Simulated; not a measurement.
# Run report: C2H8OSiTe, molecular dynamics (part 1 of 5)

- system: C2H8OSiTe
- method: RKS revPBE/def2-SVP

It belongs to a series of runs on one base structure; here: dynamics from the highest image of the converged band. Figures and captions count atoms from 1; the log counts them from 0 in places.

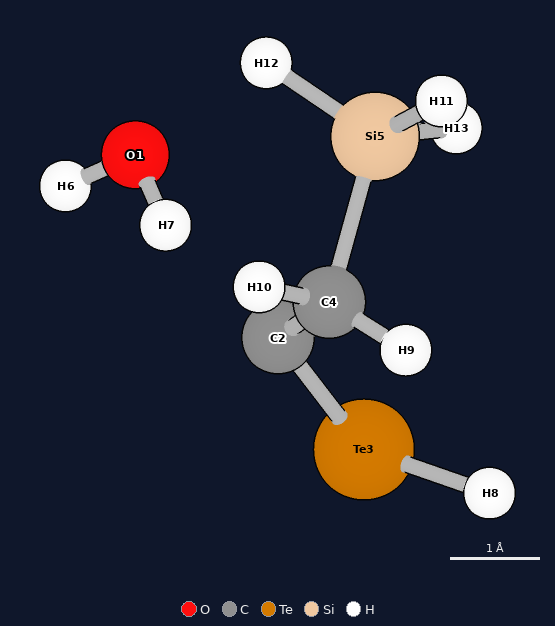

**Figure 1.** The structure as given in the input (ball-and-stick view, seen at a tilt; atoms are numbered from 1 in the order of the input).

The input:
```yaml
crystal:
  periodic: [false, false, false]
  atoms:
    - { symbol: O, position_ang: [0.223541, 1.489878, 2.340221] }
    - { symbol: C, position_ang: [0.869892, -0.611065, 0.311807] }
    - { symbol: Te, position_ang: [0.683093, -2.498286, 1.048332] }
    - { symbol: C, position_ang: [0.553418, -0.29691, -1.073824] }
    - { symbol: Si, position_ang: [-1.131063, 0.705716, -0.93732] }
    - { symbol: H, position_ang: [0.881259, 1.572267, 3.054483] }
    - { symbol: H, position_ang: [0.647658, 0.828128, 1.731962] }
    - { symbol: H, position_ang: [0.258886, -3.475859, -0.310275] }
    - { symbol: H, position_ang: [0.437785, -1.092354, -1.849854] }
    - { symbol: H, position_ang: [1.203817, 0.525434, -1.459] }
    - { symbol: H, position_ang: [-1.573397, 0.910607, -2.363995] }
    - { symbol: H, position_ang: [-0.874794, 2.016384, -0.266559] }
    - { symbol: H, position_ang: [-2.159795, -0.108639, -0.210977] }
basis:
  gaussian: { orbitals: def2-SVP }
hamiltonian:
  xc: revpbe
md:
  timestep: 0.5
  n_steps: 200
  ensemble: nve
  temperature: 100.0
  initial_velocities: maxwell_boltzmann
  seed: 3566
```

Run as:
```bash
dft run input.yaml --threads 2 --pin off --max-ram 3072MiB --backend cpu --events-out ev --progress --plain --runs-dir out
```

Output:
```
Engine: dft, x86_64-unknown-linux-gnu
Functional definition: revPBE
  parameter kappa = 1.245
  parameter beta = 0.06672455060314922
  exchange = pbe_x(kappa = kappa, mu = beta*pi^2/3)
  correlation = pbe_c(beta = beta)
1439 factors; their error is unknown
mean field evaluation 1: about -19389.2476 eV, gradient 9.3e1 eV
mean field evaluation 2: about -19187.8624 eV, gradient 2.3e2 eV
mean field evaluation 4: about -19360.7766 eV, gradient 1.1e2 eV
mean field evaluation 8: about -19411.7514 eV, gradient 1.9e0 eV
mean field evaluation 16: about -19411.6974 eV, gradient 1.0e-2 eV
mean field -19411.69735467 eV, -713.3667200630 hartree, gradient 3.0e-5 eV, S^2 0.000000; 0 other end points of the search recorded, 0 dependent functions left out
the calculation of the forces begins
reference -19411.69740731 eV, -713.3667219975 hartree; 33, 33 occupied and 93, 93 virtual orbitals, 1439 factors
md step     0: t =     0.00 fs  T =   100.0 K  F+E_penalty+E_count = -19411.69735467 eV  E_kin = 0.142186 eV  conserved = -19411.55516867 eV  (33 SCF iters)
these checks for a lower state are left out or cut short: starts, cluster_reference, orbital_swaps, neighbouring_geometries, increment
1439 factors; their error is unknown
mean field -19411.69312372 eV, -713.3665645787 hartree, gradient 2.3e-5 eV, S^2 0.000000; 0 other end points of the search recorded, 0 dependent functions left out
the calculation of the forces begins
reference -19411.69317654 eV, -713.3665665196 hartree; 33, 33 occupied and 93, 93 virtual orbitals, 1439 factors
md step     1: t =     0.50 fs  T =    97.1 K  F+E_penalty+E_count = -19411.69312372 eV  E_kin = 0.138105 eV  conserved = -19411.55501860 eV  (32 SCF iters)
[... from here on the SCF iterations and repeated set-up lines of each step are left out, up to the last step ...]
md step     2: t =     1.00 fs  T =    89.8 K  F+E_penalty+E_count = -19411.68239956 eV  E_kin = 0.127653 eV  conserved = -19411.55474613 eV  (32 SCF iters)
md step     3: t =     1.50 fs  T =    80.8 K  F+E_penalty+E_count = -19411.66930609 eV  E_kin = 0.114838 eV  conserved = -19411.55446815 eV  (32 SCF iters)
md step     4: t =     2.00 fs  T =    73.1 K  F+E_penalty+E_count = -19411.65815685 eV  E_kin = 0.103883 eV  conserved = -19411.55427418 eV  (33 SCF iters)
md step     5: t =     2.50 fs  T =    68.8 K  F+E_penalty+E_count = -19411.65199936 eV  E_kin = 0.097785 eV  conserved = -19411.55421446 eV  (25 SCF iters)
md step     6: t =     3.00 fs  T =    68.6 K  F+E_penalty+E_count = -19411.65177602 eV  E_kin = 0.097474 eV  conserved = -19411.55430157 eV  (32 SCF iters)
md step     7: t =     3.50 fs  T =    71.5 K  F+E_penalty+E_count = -19411.65611703 eV  E_kin = 0.101607 eV  conserved = -19411.55451026 eV  (33 SCF iters)
md step     8: t =     4.00 fs  T =    75.3 K  F+E_penalty+E_count = -19411.66177484 eV  E_kin = 0.107002 eV  conserved = -19411.55477329 eV  (33 SCF iters)
md step     9: t =     4.50 fs  T =    77.2 K  F+E_penalty+E_count = -19411.66473767 eV  E_kin = 0.109754 eV  conserved = -19411.55498347 eV  (32 SCF iters)
md step    10: t =     5.00 fs  T =    75.2 K  F+E_penalty+E_count = -19411.66192965 eV  E_kin = 0.106906 eV  conserved = -19411.55502354 eV  (32 SCF iters)
md step    11: t =     5.50 fs  T =    69.0 K  F+E_penalty+E_count = -19411.65298296 eV  E_kin = 0.098149 eV  conserved = -19411.55483400 eV  (32 SCF iters)
md step    12: t =     6.00 fs  T =    60.9 K  F+E_penalty+E_count = -19411.64102609 eV  E_kin = 0.086535 eV  conserved = -19411.55449103 eV  (33 SCF iters)
md step    13: t =     6.50 fs  T =    54.3 K  F+E_penalty+E_count = -19411.63140805 eV  E_kin = 0.077204 eV  conserved = -19411.55420380 eV  (33 SCF iters)
md step    14: t =     7.00 fs  T =    52.3 K  F+E_penalty+E_count = -19411.62851548 eV  E_kin = 0.074339 eV  conserved = -19411.55417646 eV  (25 SCF iters)
md step    15: t =     7.50 fs  T =    55.1 K  F+E_penalty+E_count = -19411.63275720 eV  E_kin = 0.078324 eV  conserved = -19411.55443345 eV  (33 SCF iters)
md step    16: t =     8.00 fs  T =    60.1 K  F+E_penalty+E_count = -19411.64021204 eV  E_kin = 0.085417 eV  conserved = -19411.55479520 eV  (32 SCF iters)
md step    17: t =     8.50 fs  T =    63.5 K  F+E_penalty+E_count = -19411.64526485 eV  E_kin = 0.090227 eV  conserved = -19411.55503778 eV  (32 SCF iters)
md step    18: t =     9.00 fs  T =    62.6 K  F+E_penalty+E_count = -19411.64399664 eV  E_kin = 0.088947 eV  conserved = -19411.55504950 eV  (32 SCF iters)
md step    19: t =     9.50 fs  T =    57.0 K  F+E_penalty+E_count = -19411.63597485 eV  E_kin = 0.081110 eV  conserved = -19411.55486520 eV  (33 SCF iters)
md step    20: t =    10.00 fs  T =    48.7 K  F+E_penalty+E_count = -19411.62386154 eV  E_kin = 0.069268 eV  conserved = -19411.55459396 eV  (33 SCF iters)
md step    21: t =    10.50 fs  T =    40.4 K  F+E_penalty+E_count = -19411.61177903 eV  E_kin = 0.057431 eV  conserved = -19411.55434813 eV  (32 SCF iters)
md step    22: t =    11.00 fs  T =    34.7 K  F+E_penalty+E_count = -19411.60354655 eV  E_kin = 0.049342 eV  conserved = -19411.55420490 eV  (25 SCF iters)
md step    23: t =    11.50 fs  T =    33.2 K  F+E_penalty+E_count = -19411.60141645 eV  E_kin = 0.047216 eV  conserved = -19411.55420045 eV  (25 SCF iters)
md step    24: t =    12.00 fs  T =    36.0 K  F+E_penalty+E_count = -19411.60545881 eV  E_kin = 0.051124 eV  conserved = -19411.55433462 eV  (25 SCF iters)
md step    25: t =    12.50 fs  T =    41.5 K  F+E_penalty+E_count = -19411.61356210 eV  E_kin = 0.058991 eV  conserved = -19411.55457140 eV  (33 SCF iters)
md step    26: t =    13.00 fs  T =    47.3 K  F+E_penalty+E_count = -19411.62203829 eV  E_kin = 0.067201 eV  conserved = -19411.55483701 eV  (33 SCF iters)
md step    27: t =    13.50 fs  T =    50.5 K  F+E_penalty+E_count = -19411.62683998 eV  E_kin = 0.071817 eV  conserved = -19411.55502343 eV  (33 SCF iters)
md step    28: t =    14.00 fs  T =    49.4 K  F+E_penalty+E_count = -19411.62525394 eV  E_kin = 0.070229 eV  conserved = -19411.55502524 eV  (33 SCF iters)
md step    29: t =    14.50 fs  T =    44.1 K  F+E_penalty+E_count = -19411.61748912 eV  E_kin = 0.062685 eV  conserved = -19411.55480432 eV  (33 SCF iters)
md step    30: t =    15.00 fs  T =    37.0 K  F+E_penalty+E_count = -19411.60712872 eV  E_kin = 0.052669 eV  conserved = -19411.55445966 eV  (33 SCF iters)
md step    31: t =    15.50 fs  T =    31.9 K  F+E_penalty+E_count = -19411.59953319 eV  E_kin = 0.045332 eV  conserved = -19411.55420133 eV  (33 SCF iters)
md step    32: t =    16.00 fs  T =    31.3 K  F+E_penalty+E_count = -19411.59865275 eV  E_kin = 0.044445 eV  conserved = -19411.55420727 eV  (25 SCF iters)
md step    33: t =    16.50 fs  T =    35.1 K  F+E_penalty+E_count = -19411.60440722 eV  E_kin = 0.049939 eV  conserved = -19411.55446799 eV  (33 SCF iters)
md step    34: t =    17.00 fs  T =    40.8 K  F+E_penalty+E_count = -19411.61282321 eV  E_kin = 0.058027 eV  conserved = -19411.55479572 eV  (33 SCF iters)
md step    35: t =    17.50 fs  T =    44.9 K  F+E_penalty+E_count = -19411.61880742 eV  E_kin = 0.063822 eV  conserved = -19411.55498534 eV  (32 SCF iters)
md step    36: t =    18.00 fs  T =    45.2 K  F+E_penalty+E_count = -19411.61925834 eV  E_kin = 0.064304 eV  conserved = -19411.55495392 eV  (32 SCF iters)
md step    37: t =    18.50 fs  T =    42.0 K  F+E_penalty+E_count = -19411.61443220 eV  E_kin = 0.059679 eV  conserved = -19411.55475275 eV  (32 SCF iters)
md step    38: t =    19.00 fs  T =    37.1 K  F+E_penalty+E_count = -19411.60727309 eV  E_kin = 0.052778 eV  conserved = -19411.55449535 eV  (33 SCF iters)
md step    39: t =    19.50 fs  T =    33.3 K  F+E_penalty+E_count = -19411.60170311 eV  E_kin = 0.047415 eV  conserved = -19411.55428858 eV  (33 SCF iters)
md step    40: t =    20.00 fs  T =    32.9 K  F+E_penalty+E_count = -19411.60093828 eV  E_kin = 0.046739 eV  conserved = -19411.55419917 eV  (25 SCF iters)
md step    41: t =    20.50 fs  T =    36.7 K  F+E_penalty+E_count = -19411.60638490 eV  E_kin = 0.052134 eV  conserved = -19411.55425139 eV  (25 SCF iters)
md step    42: t =    21.00 fs  T =    44.2 K  F+E_penalty+E_count = -19411.61721955 eV  E_kin = 0.062787 eV  conserved = -19411.55443234 eV  (33 SCF iters)
md step    43: t =    21.50 fs  T =    53.4 K  F+E_penalty+E_count = -19411.63059668 eV  E_kin = 0.075902 eV  conserved = -19411.55469432 eV  (32 SCF iters)
md step    44: t =    22.00 fs  T =    61.5 K  F+E_penalty+E_count = -19411.64244502 eV  E_kin = 0.087491 eV  conserved = -19411.55495355 eV  (32 SCF iters)
md step    45: t =    22.50 fs  T =    65.9 K  F+E_penalty+E_count = -19411.64882865 eV  E_kin = 0.093728 eV  conserved = -19411.55510109 eV  (32 SCF iters)
md step    46: t =    23.00 fs  T =    65.1 K  F+E_penalty+E_count = -19411.64765670 eV  E_kin = 0.092615 eV  conserved = -19411.55504203 eV  (32 SCF iters)
md step    47: t =    23.50 fs  T =    60.0 K  F+E_penalty+E_count = -19411.64008349 eV  E_kin = 0.085318 eV  conserved = -19411.55476557 eV  (32 SCF iters)
md step    48: t =    24.00 fs  T =    53.5 K  F+E_penalty+E_count = -19411.63053553 eV  E_kin = 0.076133 eV  conserved = -19411.55440241 eV  (33 SCF iters)
md step    49: t =    24.50 fs  T =    49.6 K  F+E_penalty+E_count = -19411.62464249 eV  E_kin = 0.070468 eV  conserved = -19411.55417455 eV  (33 SCF iters)
md step    50: t =    25.00 fs  T =    50.4 K  F+E_penalty+E_count = -19411.62589332 eV  E_kin = 0.071659 eV  conserved = -19411.55423414 eV  (33 SCF iters)
md step    51: t =    25.50 fs  T =    55.5 K  F+E_penalty+E_count = -19411.63338962 eV  E_kin = 0.078858 eV  conserved = -19411.55453127 eV  (32 SCF iters)
md step    52: t =    26.00 fs  T =    61.7 K  F+E_penalty+E_count = -19411.64258736 eV  E_kin = 0.087730 eV  conserved = -19411.55485699 eV  (32 SCF iters)
md step    53: t =    26.50 fs  T =    65.7 K  F+E_penalty+E_count = -19411.64839509 eV  E_kin = 0.093378 eV  conserved = -19411.55501737 eV  (32 SCF iters)
md step    54: t =    27.00 fs  T =    65.5 K  F+E_penalty+E_count = -19411.64814142 eV  E_kin = 0.093187 eV  conserved = -19411.55495396 eV  (32 SCF iters)
md step    55: t =    27.50 fs  T =    61.8 K  F+E_penalty+E_count = -19411.64257836 eV  E_kin = 0.087842 eV  conserved = -19411.55473588 eV  (32 SCF iters)
md step    56: t =    28.00 fs  T =    56.6 K  F+E_penalty+E_count = -19411.63492816 eV  E_kin = 0.080446 eV  conserved = -19411.55448239 eV  (32 SCF iters)
md step    57: t =    28.50 fs  T =    52.6 K  F+E_penalty+E_count = -19411.62906858 eV  E_kin = 0.074772 eV  conserved = -19411.55429699 eV  (33 SCF iters)
md step    58: t =    29.00 fs  T =    51.8 K  F+E_penalty+E_count = -19411.62788378 eV  E_kin = 0.073643 eV  conserved = -19411.55424031 eV  (33 SCF iters)
md step    59: t =    29.50 fs  T =    54.8 K  F+E_penalty+E_count = -19411.63227129 eV  E_kin = 0.077946 eV  conserved = -19411.55432514 eV  (32 SCF iters)
md step    60: t =    30.00 fs  T =    60.7 K  F+E_penalty+E_count = -19411.64089631 eV  E_kin = 0.086369 eV  conserved = -19411.55452696 eV  (32 SCF iters)
md step    61: t =    30.50 fs  T =    67.4 K  F+E_penalty+E_count = -19411.65060103 eV  E_kin = 0.095816 eV  conserved = -19411.55478482 eV  (32 SCF iters)
md step    62: t =    31.00 fs  T =    72.0 K  F+E_penalty+E_count = -19411.65740209 eV  E_kin = 0.102396 eV  conserved = -19411.55500620 eV  (32 SCF iters)
md step    63: t =    31.50 fs  T =    72.4 K  F+E_penalty+E_count = -19411.65797193 eV  E_kin = 0.102885 eV  conserved = -19411.55508645 eV  (33 SCF iters)
md step    64: t =    32.00 fs  T =    67.7 K  F+E_penalty+E_count = -19411.65127387 eV  E_kin = 0.096322 eV  conserved = -19411.55495143 eV  (32 SCF iters)
md step    65: t =    32.50 fs  T =    59.8 K  F+E_penalty+E_count = -19411.63961548 eV  E_kin = 0.084987 eV  conserved = -19411.55462802 eV  (32 SCF iters)
md step    66: t =    33.00 fs  T =    51.9 K  F+E_penalty+E_count = -19411.62811341 eV  E_kin = 0.073837 eV  conserved = -19411.55427628 eV  (33 SCF iters)
md step    67: t =    33.50 fs  T =    47.9 K  F+E_penalty+E_count = -19411.62219641 eV  E_kin = 0.068084 eV  conserved = -19411.55411238 eV  (33 SCF iters)
md step    68: t =    34.00 fs  T =    49.3 K  F+E_penalty+E_count = -19411.62436693 eV  E_kin = 0.070121 eV  conserved = -19411.55424570 eV  (32 SCF iters)
md step    69: t =    34.50 fs  T =    54.9 K  F+E_penalty+E_count = -19411.63259047 eV  E_kin = 0.078007 eV  conserved = -19411.55458372 eV  (32 SCF iters)
md step    70: t =    35.00 fs  T =    61.0 K  F+E_penalty+E_count = -19411.64166035 eV  E_kin = 0.086748 eV  conserved = -19411.55491203 eV  (32 SCF iters)
md step    71: t =    35.50 fs  T =    64.2 K  F+E_penalty+E_count = -19411.64640356 eV  E_kin = 0.091344 eV  conserved = -19411.55505946 eV  (32 SCF iters)
md step    72: t =    36.00 fs  T =    62.8 K  F+E_penalty+E_count = -19411.64433407 eV  E_kin = 0.089346 eV  conserved = -19411.55498809 eV  (32 SCF iters)
md step    73: t =    36.50 fs  T =    57.4 K  F+E_penalty+E_count = -19411.63634646 eV  E_kin = 0.081577 eV  conserved = -19411.55476979 eV  (32 SCF iters)
md step    74: t =    37.00 fs  T =    50.1 K  F+E_penalty+E_count = -19411.62569630 eV  E_kin = 0.071180 eV  conserved = -19411.55451630 eV  (32 SCF iters)
md step    75: t =    37.50 fs  T =    43.6 K  F+E_penalty+E_count = -19411.61628236 eV  E_kin = 0.061957 eV  conserved = -19411.55432553 eV  (32 SCF iters)
md step    76: t =    38.00 fs  T =    40.0 K  F+E_penalty+E_count = -19411.61108184 eV  E_kin = 0.056824 eV  conserved = -19411.55425799 eV  (33 SCF iters)
md step    77: t =    38.50 fs  T =    40.0 K  F+E_penalty+E_count = -19411.61115408 eV  E_kin = 0.056822 eV  conserved = -19411.55433215 eV  (33 SCF iters)
md step    78: t =    39.00 fs  T =    42.8 K  F+E_penalty+E_count = -19411.61533226 eV  E_kin = 0.060807 eV  conserved = -19411.55452512 eV  (32 SCF iters)
md step    79: t =    39.50 fs  T =    46.3 K  F+E_penalty+E_count = -19411.62061196 eV  E_kin = 0.065839 eV  conserved = -19411.55477267 eV  (32 SCF iters)
md step    80: t =    40.00 fs  T =    48.0 K  F+E_penalty+E_count = -19411.62320804 eV  E_kin = 0.068235 eV  conserved = -19411.55497326 eV  (32 SCF iters)
md step    81: t =    40.50 fs  T =    45.8 K  F+E_penalty+E_count = -19411.62015062 eV  E_kin = 0.065133 eV  conserved = -19411.55501811 eV  (32 SCF iters)
md step    82: t =    41.00 fs  T =    39.5 K  F+E_penalty+E_count = -19411.61096558 eV  E_kin = 0.056123 eV  conserved = -19411.55484245 eV  (33 SCF iters)
md step    83: t =    41.50 fs  T =    31.0 K  F+E_penalty+E_count = -19411.59857687 eV  E_kin = 0.044081 eV  conserved = -19411.55449628 eV  (32 SCF iters)
md step    84: t =    42.00 fs  T =    24.1 K  F+E_penalty+E_count = -19411.58842231 eV  E_kin = 0.034260 eV  conserved = -19411.55416229 eV  (33 SCF iters)
md step    85: t =    42.50 fs  T =    22.2 K  F+E_penalty+E_count = -19411.58563902 eV  E_kin = 0.031585 eV  conserved = -19411.55405353 eV  (25 SCF iters)
md step    86: t =    43.00 fs  T =    26.5 K  F+E_penalty+E_count = -19411.59188294 eV  E_kin = 0.037636 eV  conserved = -19411.55424686 eV  (25 SCF iters)
md step    87: t =    43.50 fs  T =    34.9 K  F+E_penalty+E_count = -19411.60419569 eV  E_kin = 0.049580 eV  conserved = -19411.55461525 eV  (33 SCF iters)
md step    88: t =    44.00 fs  T =    43.6 K  F+E_penalty+E_count = -19411.61687435 eV  E_kin = 0.061936 eV  conserved = -19411.55493857 eV  (32 SCF iters)
md step    89: t =    44.50 fs  T =    49.0 K  F+E_penalty+E_count = -19411.62478863 eV  E_kin = 0.069724 eV  conserved = -19411.55506433 eV  (32 SCF iters)
md step    90: t =    45.00 fs  T =    49.8 K  F+E_penalty+E_count = -19411.62577134 eV  E_kin = 0.070796 eV  conserved = -19411.55497560 eV  (33 SCF iters)
md step    91: t =    45.50 fs  T =    46.6 K  F+E_penalty+E_count = -19411.62099335 eV  E_kin = 0.066240 eV  conserved = -19411.55475343 eV  (33 SCF iters)
md step    92: t =    46.00 fs  T =    41.7 K  F+E_penalty+E_count = -19411.61380111 eV  E_kin = 0.059296 eV  conserved = -19411.55450487 eV  (32 SCF iters)
md step    93: t =    46.50 fs  T =    37.8 K  F+E_penalty+E_count = -19411.60804394 eV  E_kin = 0.053724 eV  conserved = -19411.55432042 eV  (34 SCF iters)
md step    94: t =    47.00 fs  T =    36.8 K  F+E_penalty+E_count = -19411.60661081 eV  E_kin = 0.052353 eV  conserved = -19411.55425801 eV  (25 SCF iters)
md step    95: t =    47.50 fs  T =    39.5 K  F+E_penalty+E_count = -19411.61048486 eV  E_kin = 0.056148 eV  conserved = -19411.55433709 eV  (33 SCF iters)
md step    96: t =    48.00 fs  T =    44.9 K  F+E_penalty+E_count = -19411.61842436 eV  E_kin = 0.063888 eV  conserved = -19411.55453601 eV  (33 SCF iters)
md step    97: t =    48.50 fs  T =    51.0 K  F+E_penalty+E_count = -19411.62733527 eV  E_kin = 0.072548 eV  conserved = -19411.55478744 eV  (32 SCF iters)
md step    98: t =    49.00 fs  T =    55.1 K  F+E_penalty+E_count = -19411.63337773 eV  E_kin = 0.078394 eV  conserved = -19411.55498400 eV  (32 SCF iters)
md step    99: t =    49.50 fs  T =    55.3 K  F+E_penalty+E_count = -19411.63366235 eV  E_kin = 0.078650 eV  conserved = -19411.55501208 eV  (32 SCF iters)
md step   100: t =    50.00 fs  T =    51.4 K  F+E_penalty+E_count = -19411.62797063 eV  E_kin = 0.073152 eV  conserved = -19411.55481833 eV  (32 SCF iters)
md step   101: t =    50.50 fs  T =    45.7 K  F+E_penalty+E_count = -19411.61946741 eV  E_kin = 0.064988 eV  conserved = -19411.55447901 eV  (32 SCF iters)
md step   102: t =    51.00 fs  T =    41.7 K  F+E_penalty+E_count = -19411.61343172 eV  E_kin = 0.059237 eV  conserved = -19411.55419472 eV  (32 SCF iters)
md step   103: t =    51.50 fs  T =    42.2 K  F+E_penalty+E_count = -19411.61420753 eV  E_kin = 0.060048 eV  conserved = -19411.55415948 eV  (25 SCF iters)
md step   104: t =    52.00 fs  T =    47.8 K  F+E_penalty+E_count = -19411.62232537 eV  E_kin = 0.067925 eV  conserved = -19411.55440076 eV  (32 SCF iters)
md step   105: t =    52.50 fs  T =    55.8 K  F+E_penalty+E_count = -19411.63409574 eV  E_kin = 0.079340 eV  conserved = -19411.55475598 eV  (33 SCF iters)
md step   106: t =    53.00 fs  T =    62.6 K  F+E_penalty+E_count = -19411.64400482 eV  E_kin = 0.088992 eV  conserved = -19411.55501272 eV  (33 SCF iters)
md step   107: t =    53.50 fs  T =    65.3 K  F+E_penalty+E_count = -19411.64792240 eV  E_kin = 0.092865 eV  conserved = -19411.55505718 eV  (32 SCF iters)
md step   108: t =    54.00 fs  T =    63.3 K  F+E_penalty+E_count = -19411.64492753 eV  E_kin = 0.090019 eV  conserved = -19411.55490832 eV  (33 SCF iters)
md step   109: t =    54.50 fs  T =    58.0 K  F+E_penalty+E_count = -19411.63714055 eV  E_kin = 0.082478 eV  conserved = -19411.55466248 eV  (32 SCF iters)
md step   110: t =    55.00 fs  T =    52.0 K  F+E_penalty+E_count = -19411.62831402 eV  E_kin = 0.073893 eV  conserved = -19411.55442064 eV  (32 SCF iters)
```

The revPBE/def2-SVP dynamics run behind this (13 atoms in its input) took 6.5 min of wall time on 2 threads of Intel Xeon Platinum 8488C (Sapphire Rapids), with a peak memory of 0.19 GiB. The host was shared, and the program was a development build.
